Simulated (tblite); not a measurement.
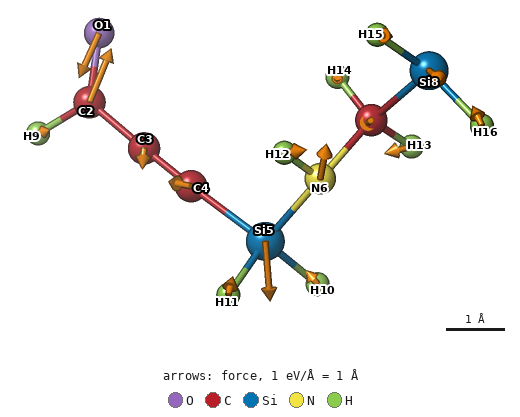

Starting geometry of C4H8NOSi2 (multiplicity 2) with the computed forces as orange arrows. The picture is a ball-and-stick view, seen at a tilt.

Level of theory: GFN2-xTB geometry optimisation, gas phase (tblite). 

Question: What follows when this structure is relaxed?

Answer: It isn't relaxed: the largest force vector, on a Si atom, is 1.31 eV/Å. The final displacements have little in common with the starting forces (cosine between the two patterns 0.13). After 141 geometry steps the energy has fallen by 21.0 kJ/mol. The largest move after the best rigid fit is that of the O atom, 1.29 Å. Largest moves by element: O 1.29 Å, H 0.84 Å, Si 0.43 Å, C 0.37 Å, N 0.32 Å. Near-neighbour distances that change, for instance: C–Si 1.867 → 1.899 Å, H–Si 1.486 → 1.455 Å, N–Si 1.708 → 1.722 Å, C–O 1.221 → 1.208 Å. Among the angles between lasting bonds that change: Si–N–H 107.0° → 117.9°, H–Si–H 110.6° → 116.0°, H–Si–H 108.8° → 113.0°.

Timing: the GFN2-xTB geometry optimisation behind this (16 atoms in its input) took 1 s on one thread of Arm Neoverse V2, with a peak memory of 0.18 GiB. The host was shared, so the time is rough.
